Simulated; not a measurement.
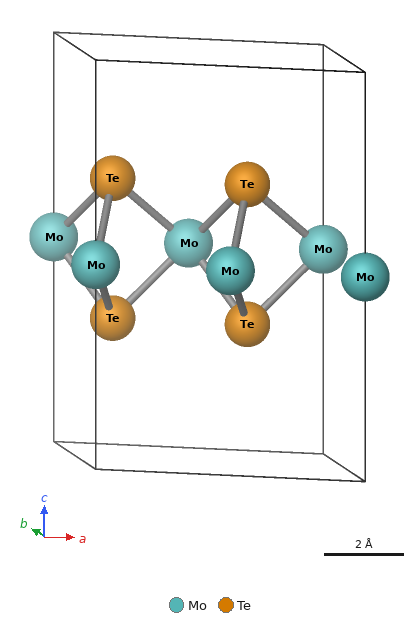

*The structure (ball-and-stick view of the 2 × 1 repeat of the cell, with the vacuum cut short, seen slightly off an axis). An atom can appear more than once, as a periodic image.*

Near neighbours in the periodic cell (some may lie outside the picture): Mo has 6 Te at 2.72 Å; Te has 3 Mo at 2.72 Å.

**Single-point calculation, with input and output: MoTe2**

- system: MoTe2 (slab, 3 atoms in the cell)
- method: DFT, PBE, dispersion d3bj, plane waves, PAW, PAW set soft_1, spin-polarised

**The program's output**
```
band count auto-derived: 29 (N_el = 46.0; filled up to band 23; 28 by the electrons, moments and atoms)
Engine: dft, x86_64-unknown-linux-gnu
Pseudopotentials: kind: paw
Pseudopotential: Mo, paw, valence charge 14, recommended cutoff 420 eV (normal), [file]
Pseudopotential: Te, paw, valence charge 16, recommended cutoff 420 eV (normal), [file]
Functional definition: PBE
  parameter kappa = 0.804
  parameter beta = 0.06672455060314922
  exchange = pbe_x(kappa = kappa, mu = beta*pi^2/3)
  correlation = pbe_c(beta = beta)
Crystal: 3 atoms, lattice volume = 203.514 Å³
Basis set: ecut = 420 eV, 3969 PW (Γ), exchange–correlation on 48×48×256 points (8 copies of the dense FFT grid, shifted against one another)
Bands: 29, of which v1, the nominal top of the filled ones, is band 23 counted from 1 (22 counted from 0)
Symmetry: 6 space group operations
k-points: 12 of 81 (time reversal used)
Non-local potential: Mo, projectors of the file, l = 0: 3, l = 1: 2, l = 2: 2, l = 3: 1
Non-local potential: Te, projectors of the file, l = 0: 2, l = 1: 2, l = 2: 2, l = 3: 1
PAW form: soft (Blöchl's): semilocal exchange-correlation on the pseudo side does not see the compensation charge
PAW one-centre angular grid: Mo, 590 points (default); XC on 64 Gauss nodes
PAW one-centre angular grid: Te, 590 points (default); XC on 64 Gauss nodes
Initial density: superposition of atomic densities (neutral atoms: chi_scale 0, normalization atom)
Initial wavefunctions: pseudopotential atomic-orbital guess
Functional: x = pbe(κ = 0.804, μ = 0.2195149727645171), c = pbe(β = 0.06672455060314922)
SCF iter   1: F=—  HF=-18918.789201 eV  |F-HF|=—  |Δ(HF+E_count)|=         —  Δρ=1.48e-2 (↑1.48e-2 ↓1.48e-2)  dr2=2.44e0  dr2_m=0.00e0  M=0.000 μB ∫|m|=0.000 μB  β_m=0.30  ethr=3.10e-3  p=-0.000 e·Å  D=-1.91e-7 V/Å  ΔV_dip=0.00 eV  dr2_dipole=9.12e-8  V_vac-E_F(+/−)=4.97/4.97 eV  ⟨swp⟩=10.3  Hψ=1954  notcnv=0
efield: sawtooth ramp at fractional position 0.7840 (placed from the atoms, in the widest stretch of the axis that holds none; the zero of the levels goes with the place), width 0.0400; the density the first Hamiltonian is built on has a dipole p = -0.000 e·Å; the dipole correction subtracts the counter field D = -1.91e-7 V/Å, which shifts the + side's vacuum level by +0.00 eV against the − side's; the planar-averaged density in the ramp window peaks in size at 4.6e-7 e/Å³
preconditioner: auto → Resta (q_TF=auto, 2.129 Å⁻¹)  ε∞=2.8  [insulator: Δε(μ)=1.228 eV  Ē_g=8.185 eV  σ=0.050 eV  W_gap=1.00  n_scr=30 (ndim 8)  ℏωp=11.0 eV  f_vac=0.603  D(μ)=0.00/eV (n_scr^D=0)  ε∞_Penn≈2.8  vacuum switching on, ρ_ref=4.9e-3 e/Å³]
spin=Collinear: Resta preconditioning applied to the charge; magnetization (m = ρ↑ − ρ↓) channel mixes plain (no charge-response kernel on spin).
SCF iter   2: F=—  HF=-18915.094594 eV  |F-HF|=—  |Δ(HF+E_count)|=    3.69e0  Δρ=2.73e-2 (↑2.73e-2 ↓2.06e-2)  dr2=1.79e0  dr2_m=1.01e0  M=2.952 μB ∫|m|=2.952 μB  ethr=3.10e-3  p=-0.000 e·Å  D=-5.09e-5 V/Å  ΔV_dip=0.00 eV  dr2_dipole=2.62e-7  V_vac-E_F(+/−)=5.28/5.27 eV  ⟨swp⟩=2.2  Hψ=557  notcnv=0  defer=16
Mixer restart at iter 2: flushing history
SCF iter   3: F=—  HF=-18917.655223 eV  |F-HF|=—  |Δ(HF+E_count)|=         —  Δρ=2.25e-2 (↑2.25e-2 ↓1.99e-2)  dr2=8.65e-1  dr2_m=7.55e-1  M=0.049 μB ∫|m|=0.511 μB  β_m=0.31  ethr=3.10e-3  p=-0.000 e·Å  D=-5.09e-5 V/Å  ΔV_dip=0.00 eV  dr2_dipole=1.08e-7  V_vac-E_F(+/−)=5.25/5.25 eV  ⟨swp⟩=4.5  Hψ=1459  notcnv=0  defer=16
density mixer auto → broyden: gapped, with many states about μ (density of states about μ 0.64 of a free-electron gas's, 30 screened modes)
SCF iter   4: F=—  HF=-18917.849255 eV  |F-HF|=—  |Δ(HF+E_count)|=   1.94e-1  Δρ=1.75e-2 (↑1.75e-2 ↓1.40e-2)  dr2=2.72e-1  dr2_m=4.17e-1  M=0.000 μB ∫|m|=0.390 μB  β_m=0.30  ethr=1.88e-3  p=-0.000 e·Å  D=-4.97e-6 V/Å  ΔV_dip=0.00 eV  dr2_dipole=1.56e-8  V_vac-E_F(+/−)=4.77/4.77 eV  ⟨swp⟩=2.1  Hψ=994  notcnv=0  defer=34  κ⁻¹=1.0e0(r=1)
SCF iter   5: F=—  HF=-18918.065124 eV  |F-HF|=—  |Δ(HF+E_count)|=   2.16e-1  Δρ=7.93e-3 (↑7.29e-3 ↓7.93e-3)  dr2=6.29e-2  dr2_m=9.75e-2  M=0.000 μB ∫|m|=0.257 μB  β_m=0.30  ethr=5.90e-4  p=-0.000 e·Å  D=-3.79e-5 V/Å  ΔV_dip=0.00 eV  dr2_dipole=5.67e-8  V_vac-E_F(+/−)=4.56/4.56 eV  ⟨swp⟩=2.3  Hψ=944  notcnv=0  defer=40  κ⁻¹=4.3e-1(r=2)
SCF iter   6: F=—  HF=-18918.135010 eV  |F-HF|=—  |Δ(HF+E_count)|=   6.99e-2  Δρ=2.58e-3 (↑2.49e-3 ↓2.58e-3)  dr2=1.13e-2  dr2_m=9.99e-3  M=0.000 μB ∫|m|=0.144 μB  β_m=0.30  ethr=1.37e-4  p=-0.000 e·Å  D=-6.63e-6 V/Å  ΔV_dip=0.00 eV  dr2_dipole=4.78e-10  V_vac-E_F(+/−)=4.27/4.27 eV  ⟨swp⟩=3.1  Hψ=1382  notcnv=0  defer=40  κ⁻¹=1.3e-2(r=3)
SCF iter   7: F=—  HF=-18918.142845 eV  |F-HF|=—  |Δ(HF+E_count)|=   7.83e-3  Δρ=8.40e-4 (↑7.41e-4 ↓8.40e-4)  dr2=8.17e-4  dr2_m=1.02e-3  M=0.000 μB ∫|m|=0.069 μB  β_m=0.33  ethr=2.46e-5  p=-0.000 e·Å  D=-5.58e-6 V/Å  ΔV_dip=0.00 eV  dr2_dipole=5.71e-10  V_vac-E_F(+/−)=4.28/4.28 eV  ⟨swp⟩=2.0  Hψ=1302  notcnv=0  defer=41  κ⁻¹=3.8e-4(r=4)
Mixer restart at iter 7: flushing history
SCF iter   8: F=—  HF=-18918.144742 eV  |F-HF|=—  |Δ(HF+E_count)|=         —  Δρ=1.86e-4 (↑1.86e-4 ↓1.86e-4)  dr2=2.07e-4  dr2_m=0.00e0  M=0.000 μB ∫|m|=0.000 μB  β_m=0.30  ethr=1.78e-6  p=-0.000 e·Å  D=-2.14e-6 V/Å  ΔV_dip=0.00 eV  dr2_dipole=5.52e-12  V_vac-E_F(+/−)=4.25/4.25 eV  ⟨swp⟩=8.2  Hψ=1329  notcnv=0  defer=17
SCF iter   9: F=—  HF=-18918.144763 eV  |F-HF|=—  |Δ(HF+E_count)|=   2.10e-5  Δρ=1.33e-4 (↑1.33e-4 ↓1.33e-4)  dr2=9.89e-5  dr2_m=0.00e0  M=0.000 μB ∫|m|=0.000 μB  β_m=0.30  ethr=4.49e-7  p=-0.000 e·Å  D=-1.79e-6 V/Å  ΔV_dip=0.00 eV  dr2_dipole=1.98e-14  V_vac-E_F(+/−)=4.25/4.25 eV  ⟨swp⟩=1.8  Hψ=473  notcnv=0  defer=17  κ⁻¹=1.0e0(r=1)
SCF iter  10: F=—  HF=-18918.144754 eV  |F-HF|=—  |Δ(HF+E_count)|=   9.33e-6  Δρ=8.04e-5 (↑8.04e-5 ↓8.04e-5)  dr2=4.30e-5  dr2_m=0.00e0  M=0.000 μB ∫|m|=0.000 μB  β_m=0.30  ethr=2.15e-7  p=-0.000 e·Å  D=-1.78e-6 V/Å  ΔV_dip=0.00 eV  dr2_dipole=2.45e-11  V_vac-E_F(+/−)=4.24/4.24 eV  ⟨swp⟩=1.8  Hψ=371  notcnv=0  defer=17  κ⁻¹=3.7e-1(r=2)
SCF iter  11: F=—  HF=-18918.144778 eV  |F-HF|=—  |Δ(HF+E_count)|=   2.37e-5  Δρ=1.88e-5 (↑1.88e-5 ↓1.88e-5)  dr2=4.18e-6  dr2_m=0.00e0  M=0.000 μB ∫|m|=0.000 μB  β_m=0.30  ethr=9.34e-8  p=-0.000 e·Å  D=-4.66e-7 V/Å  ΔV_dip=0.00 eV  dr2_dipole=1.00e-11  V_vac-E_F(+/−)=4.24/4.24 eV  ⟨swp⟩=2.0  Hψ=435  notcnv=0  defer=17  κ⁻¹=3.0e-3(r=3)
SCF iter  12: F=—  HF=-18918.144780 eV  |F-HF|=—  |Δ(HF+E_count)|=   2.40e-6  Δρ=4.56e-6 (↑4.56e-6 ↓4.56e-6)  dr2=2.33e-7  dr2_m=0.00e0  M=0.000 μB ∫|m|=0.000 μB  β_m=0.30  ethr=9.08e-9  p=-0.000 e·Å  D=-1.89e-6 V/Å  ΔV_dip=0.00 eV  dr2_dipole=2.59e-10  V_vac-E_F(+/−)=4.23/4.23 eV  ⟨swp⟩=2.3  Hψ=608  notcnv=0  defer=17  κ⁻¹=1.9e-4(r=4)
iter 13 met the thresholds in force, and the SCF goes on: an eigenvalue changes by 0.77 meV, over its tolerance of 0.50 meV (output.eigenvalues, Limitations)
SCF iter  13: F=-18918.144780 eV  HF=-18918.144780 eV  |F-HF|=1.78e-8  |Δ(HF+E_count)|=   2.51e-8  Δρ=3.42e-6 (↑3.42e-6 ↓3.42e-6)  dr2=5.35e-8  dr2_m=0.00e0  M=0.000 μB ∫|m|=0.000 μB  β_m=0.30  ethr=2.17e-10  p=0.000 e·Å  D=9.10e-7 V/Å  ΔV_dip=-0.00 eV  dr2_dipole=1.52e-10  V_vac-E_F(+/−)=4.23/4.23 eV  ⟨swp⟩=12.0  Hψ=1687  notcnv=0  κ⁻¹=1.7e-4(r=5)
iter 14 met the thresholds in force, and the SCF goes on: an eigenvalue changes by 0.13 meV, over its tolerance of 0.06 meV (output.eigenvalues, Limitations)
SCF iter  14: F=-18918.144780 eV  HF=-18918.144780 eV  |F-HF|=1.46e-9  |Δ(HF+E_count)|=   3.30e-9  Δρ=8.95e-7 (↑8.95e-7 ↓8.95e-7)  dr2=6.65e-9  dr2_m=0.00e0  M=0.000 μB ∫|m|=0.000 μB  β_m=1.00  ethr=1.16e-10  p=-0.000 e·Å  D=-2.43e-6 V/Å  ΔV_dip=0.00 eV  dr2_dipole=5.16e-10  V_vac-E_F(+/−)=4.23/4.23 eV  ⟨swp⟩=2.8  Hψ=1357  notcnv=0
Mixer restart at iter 14: flushing history
SCF iter  15: F=-18918.144780 eV  HF=-18918.144780 eV  |F-HF|=3.20e-7  |Δ(HF+E_count)|=   2.91e-8  Δρ=1.64e-6 (↑1.64e-6 ↓1.64e-6)  dr2=2.54e-7  dr2_m=0.00e0  M=0.000 μB ∫|m|=0.000 μB  β_m=1.00  ethr=1.44e-11  p=0.000 e·Å  D=2.79e-5 V/Å  ΔV_dip=-0.00 eV  dr2_dipole=7.44e-8  V_vac-E_F(+/−)=4.23/4.23 eV  ⟨swp⟩=3.0  Hψ=642  notcnv=0  κ⁻¹=1.0e0(r=1)
SCF iter  16: F=-18918.144780 eV  HF=-18918.144780 eV  |F-HF|=1.91e-8  |Δ(HF+E_count)|=   2.53e-8  Δρ=4.01e-7 (↑4.01e-7 ↓4.01e-7)  dr2=1.48e-8  dr2_m=0.00e0  M=0.000 μB ∫|m|=0.000 μB  ethr=1.44e-11  p=-0.000 e·Å  D=-7.41e-6 V/Å  ΔV_dip=0.00 eV  dr2_dipole=4.74e-9  V_vac-E_F(+/−)=4.23/4.23 eV  ⟨swp⟩=2.2  Hψ=1239  notcnv=0
SCF 1 converged in 16 iterations: F = -18918.144780 eV  dr2 = 1.48e-8
  greatest PAW one-centre occupation: 0.999 electrons in one spin orbital (limit 2), on the Mo atom at site 0 (counted from 0), in its partial waves of l = 0
```

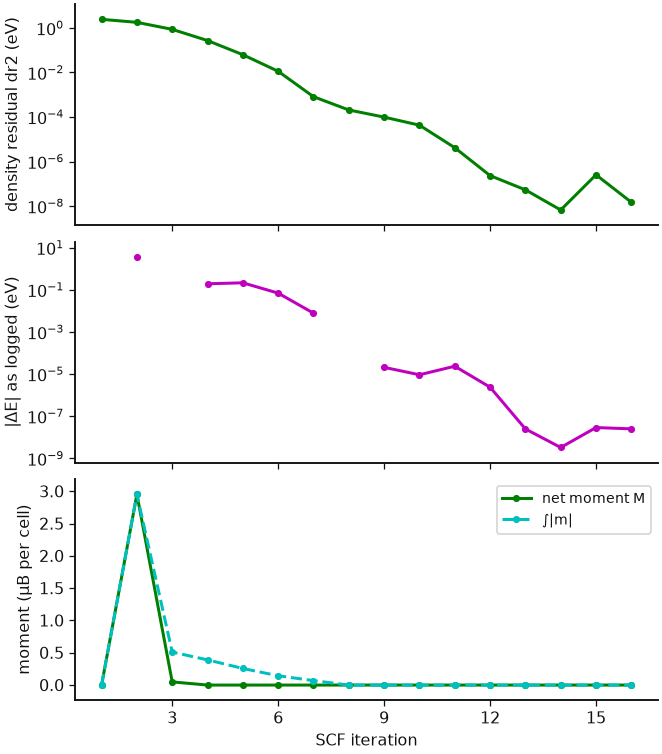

*Convergence of the self-consistent field: density residual dr2, size of the energy change and magnetic moment against the SCF iteration.*

The residual comes down, with one marked jump up, by a factor of about 40, at step 15. The net moment starts and ends at 0.0 μB per cell, with excursions between 0.0 and 3.0 on the way, and ∫|m| falls to zero.

```
this state was not tested for a lower state beside it, because the mixer in use, unlike msr1, does not test its closes by its own steps (another_mixer; see scf.mixing.algorithm and scf.lower_state_search)
SCF converged after 16 iterations
an eigenvalue changed by more than its tolerance at an iteration that met the thresholds in force, so the SCF went on 2 times, its first undamped step at iteration 14: the last check found none over its tolerance
Magnetization: 0.0000 μB (23.0000 up, 23.0000 down)
Absolute magnetization: 0.0000 μB (∫|ρ↑−ρ↓|)
Spin contamination: 0.0000 ħ² per cell (⟨S²⟩ above its minimum at these occupations)
Per-site moments (μB) at R_I (Å): [(0.0, 1.1216757467005571), (0.0, 1.1216757467005571), (0.0, 1.121675747227823)]
Free energy (F): -18918.144780 eV
Harris-Foulkes:  -18918.144780 eV  (|F-HF|=1.91e-8)
Internal energy: -18918.144780 eV  (E = F + TS)
E sigma→0 (E₀):  -18918.144780 eV
Fermi energy:    2.078770 eV
Dipole field:    D = 0.000084 V/Å  (p = 0.000095 e·Å, saw-weighted, corrected)
Work function:   Φ+ = 4.2311 eV   Φ− = 4.2327 eV
Levels:          The Fermi level and band energies are counted from a zero that moves with the ramp; work functions are not
--- Per-component energies (eV) ---
  E_band       = -1069.457662
  E_kinetic    = 767.803604
  E_local      = -32793.590648  (includes V_loc(G=0)·N_el)
  E_nonlocal   = 282.605188
  E_hartree    = 16025.893228
  E_xc         = -420.922001
  E_vxc        = -423.335590  (∫ρ·V_xc dr)
  E_paw        = -12556.336203  (= ΣΔE_a)
  E_vpaw       = -954.720446  (= ΣTr[D̂ρ^β])
  E_aug_tail   = 0.000232  (compensation charges beyond the density's cutoff)
  E_efield     = 0.000000  (sawtooth field / dipole correction)
  E_vefield    = 0.000000  (∫n·V_field dr)
  E_ewald      = 9777.606051
  E_disp       = -1.204231  (pairwise vdW)
  E_smearing   = -0.000000  (= −TS)
  E_closure    = 0.000000  (closes the sum)
  Σ components = -18918.144780   (vs F -18918.144780, Δ=0.00e0)
--- Forces (eV/Å), atoms counted from 1 ---
  atom   1  Mo     0.00000000    -0.00000000    -0.00005047
  atom   2  Te     0.00000000     0.00000000     0.00113861
  atom   3  Te     0.00000000     0.00000000    -0.00110488
  max |Σ_I F_I| component: 1.67e-5 eV/Å
--- Band table (eV; the first three rows and the last of 24) ---
  k-point 0 ↑: bands = ["-59.1732", "-35.0538", "-35.0538", "-35.0434", "-35.0434", "-34.9815", "-34.9815", "-34.9707", "-34.9707", "-34.9580", "-34.9497", "-33.3424", "-33.1769", "-33.1769", "-11.2201", "-10.2973", "-3.5655", "-0.3831", "-0.1124", "-0.1124", "0.6646", "0.6646", "0.9060", "4.6821", "4.6821", "4.9561", "4.9561", "5.5947", "5.9587"]
  k-point 1 ↑: bands = ["-59.1721", "-35.0527", "-35.0509", "-35.0453", "-35.0408", "-34.9826", "-34.9821", "-34.9742", "-34.9710", "-34.9568", "-34.9483", "-33.3341", "-33.1939", "-33.1800", "-11.0451", "-10.1740", "-3.3746", "-0.6494", "-0.4912", "0.0319", "0.4424", "0.7303", "0.8988", "4.0472", "4.0534", "4.5926", "4.8113", "5.8527", "6.1717"]
  k-point 2 ↑: bands = ["-59.1692", "-35.0507", "-35.0498", "-35.0435", "-35.0343", "-34.9852", "-34.9835", "-34.9823", "-34.9716", "-34.9542", "-34.9446", "-33.3131", "-33.2367", "-33.1881", "-10.5498", "-9.8264", "-2.8971", "-1.4355", "-1.2842", "-0.0376", "0.4025", "0.4190", "0.7232", "3.0741", "3.6758", "3.8833", "5.0314", "6.3726", "6.7687"]
  k-point 11 ↓: bands = ["-59.1624", "-35.0571", "-35.0350", "-35.0309", "-35.0304", "-35.0020", "-34.9913", "-34.9769", "-34.9765", "-34.9504", "-34.9364", "-33.2940", "-33.2634", "-33.2521", "-8.8149", "-8.6354", "-3.1020", "-2.9571", "-2.3842", "-1.5492", "-1.4444", "-0.3177", "1.4850", "2.6726", "3.2995", "4.0874", "5.6444", "6.6179", "6.6372"]
```

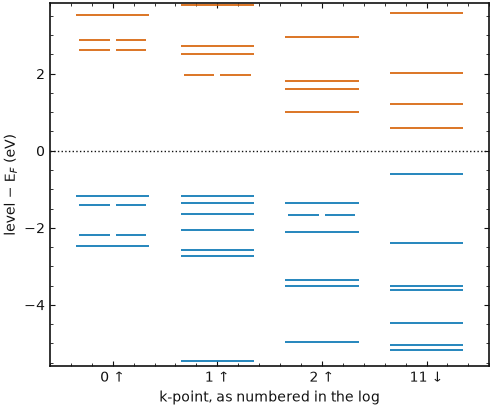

*Kohn–Sham levels near the Fermi level (dotted) at the few k-points that the log prints; levels within 0.02 eV of each other stand side by side.*

Among these points the highest filled and lowest empty levels are 1.19 eV apart, which is the gap on the mesh.

The run was set up as follows.

**Input file**
```yaml
crystal:
  lattice:
    - [3.5045961789, 0.0, 0.0]
    - [-1.7522980895, 3.035069321, 0.0]
    - [0.0, 0.0, 19.1332132416]
  atoms:
    - { symbol: Mo, position: [0.0, 0.0, 0.3040057385] }
    - { symbol: Te, position: [0.3333333333, 0.6666666667, 0.3989509313] }
    - { symbol: Te, position: [0.3333333333, 0.6666666667, 0.2090605456] }
basis:
  ecutwfc: 420
  ecutrho_ratio: 4
kpoints:
  mp_grid: { grid: [9, 9, 1] }
hamiltonian:
  xc: pbe
  pseudopotentials: { kind: paw, paw: { folder: soft_1 } }
  dispersion: d3bj
scf:
  occupations: { method: gaussian, width: 0.05 }
output:
  forces: true
  eigenvalues: true
efield:
  axis: 3
  dipole_correction: true
  ramp_width: 0.04
magnetization:
  spin_polarized: true
```

Launch command:
```bash
dft run input.yaml --threads 1 --pin off --max-ram 3072MiB --backend cpu --events-out ev --progress --plain --runs-dir out
```

**Key numbers**

- outcome: converged
- electrons treated: 46
- free energy: −18918.1448 eV
- Fermi energy: 2.079 eV
- gap on the k-point mesh: 1.19 eV
- net moment of the cell: 0.00 μB
- integrated absolute moment: 0.00 μB
- largest force (length of the vector): 0.001 eV/Å
- hardware: 1 thread of AMD EPYC (Zen 3), 64 GiB of memory available, shared host
- wall time: 15 s
- peak memory: 0.48 GiB

Settings chosen away from the usual ones: magnetization set to {"spin_polarized": true}; basis.ecutrho_ratio set to 4. The program warns: spin is on but no starting moments are given; the state was not tested for a lower one.
